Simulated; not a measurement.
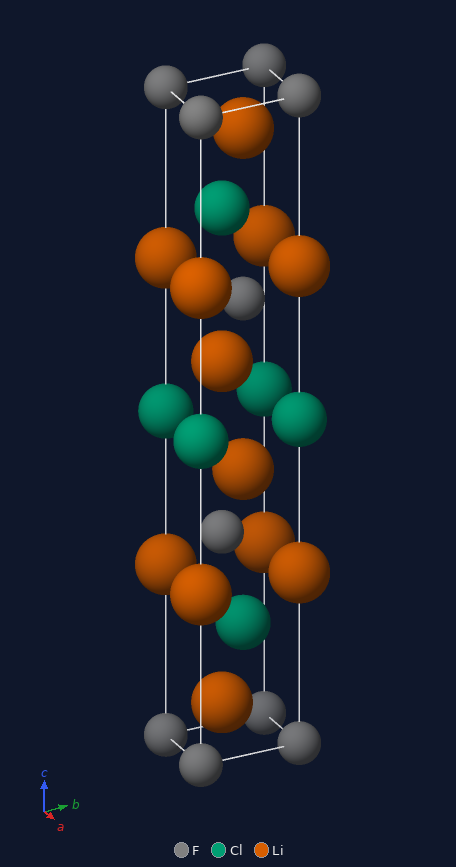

This spheres-only model is shown slightly off an axis. Lines trace the edges of the conventional unit cell.

Li2ClF, space group R-3m (No. 166), a = 3.288 Å, b = 3.288 Å, c = 15.791 Å, α = 90.00°, β = 90.00°, γ = 120.00°. The model was built from a structure type filled with these elements by a generator (whether the compound takes this form wasn't checked). Earlier steps of the study may have refined or changed the cell and positions. A calculation with the program used it as input.

This one geometry was computed with an electronic-structure code (DFT, plane waves, PAW) at four levels of theory: PBE, HSE06, r2SCAN and PBE0. It was relaxed beforehand with r2SCAN.

> How does the band gap change with the level of theory?

PBE: a gap of 4.86 eV, direct; r2SCAN: a gap of 5.57 eV, direct; HSE06: a gap of 6.31 eV, direct; PBE0: a gap of 7.04 eV, direct.

> Collect the results in a table.

| level | cutoff (eV) | k-mesh of the run's cell | gap (eV) | pressure (GPa) |
| --- | --- | --- | --- | --- |
| PBE | 420 | 10×10×10 | 4.86 | 1.5 |
| HSE06 | 420 | 6×6×6 | 6.31 | 0.2 |
| r2SCAN | 500 | 10×10×10 | 5.57 | 0.0 |
| PBE0 | 420 | 6×6×6 | 7.04 | 0.2 |

Gaps are taken on the k-mesh, the band path or extra points of each run.

Wall times with 4 atoms in the input: PBE band structure, 5 s; r2SCAN single point, 8.9 s; HSE06 single point, 2.3 min; PBE0 single point, 2.6 min. They ran on 2 threads (processor not recorded). This isn't a like-for-like benchmark. The program was a development build.
